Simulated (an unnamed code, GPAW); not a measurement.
# Polarising Na/Al(100) with a field along the normal

The dipole of the cell at several fields, atoms fixed. What does the strongest field give, and what length does the slope stand for?

Set-up. GPAW 26.7.0, plane waves (400 eV), PAW setups, PBE, 6×6 mesh, a dipole layer in the vacuum; geometry relaxed without an applied field with the unnamed code. The cell's area is 32.80 Å², and e/ε0 = 180.95 V Å.

Results, with one row withheld:

```
field (V/Å)  dipole (e Å)
       −0.2       −0.1851
       −0.1        0.0522
      −0.05        0.1699
       0.05        0.4036
        0.1        0.5197
        0.2        0.7508
        0.3             ?
```

Q: What is the dipole at 0.3 V/Å?

Worked answer. A line through the 6 points has the slope α = 2.339 e Å per V/Å and the intercept p₀ = 0.2852 e Å (r.m.s. residual 0.00169). At 0.3 V/Å it gives p = 0.2852 + 2.339 × 0.3 = 0.9869 e Å; the run gives 0.9806 e Å, so the response stays linear to 0.9 % of the induced part. Dividing by ε0 and the area: α/(ε0 A) = 2.339 × 180.95 / 32.80 = 12.90 Å, against 8.56 Å between the outer nuclei.

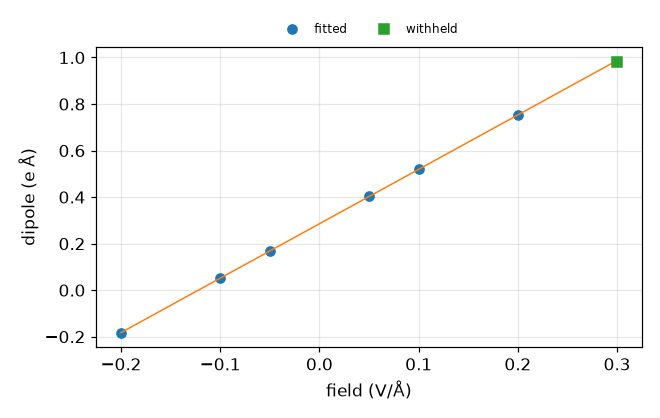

The line and the withheld run.

**Limits.** This is the electronic response alone; ions that move would add to it in polar layers. No run was spin-polarised, so magnetic states weren't tested.

Measured cost (PBE, NaAl8, 18 atoms), on shared hosts:

| program | run | k-mesh | cutoff | hardware | runs | wall time |
| --- | --- | --- | --- | --- | --- | --- |
| unnamed code | relaxation of atoms | 6×6×1 | 420 eV | 4 threads of Arm Neoverse V2 | 1 | 46 s |

[Logs are printed without paths, hosts, clocks, repeated set-up lines and the standing remarks that a program may print on its own settings, such as how far it seeks lower states.]
